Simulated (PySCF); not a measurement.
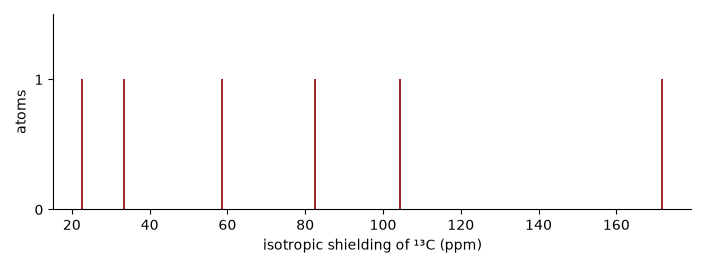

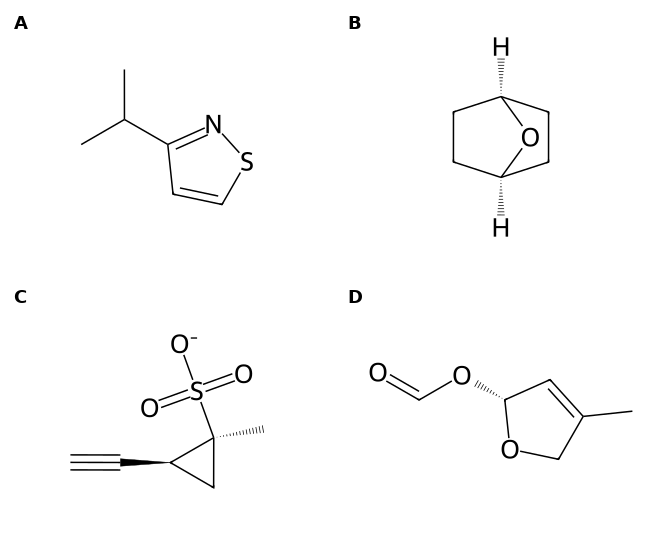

The sticks are computed shieldings of one of the molecules, for one fixed geometry (GFN2-xTB) with near-equal lines merged to their mean. Low shielding means a high chemical shift. Method: GIAO PBE0/pcSseg-1 NMR shielding, non-relativistic, gas phase (PySCF 2.14.0).

Match the spectrum to a structure.

D, `CC1=C[C@@H](OC=O)OC1`. Its 6 C atoms give lines at 22.7, 33.5, 58.6, 82.6, 104.3, 171.8 ppm.

Timing: 4 timed runs behind this (PBE0/pcSseg-1 NMR shielding; inputs of 17 atoms) took 20 to 37 s of wall time each, on one thread (processor not recorded).
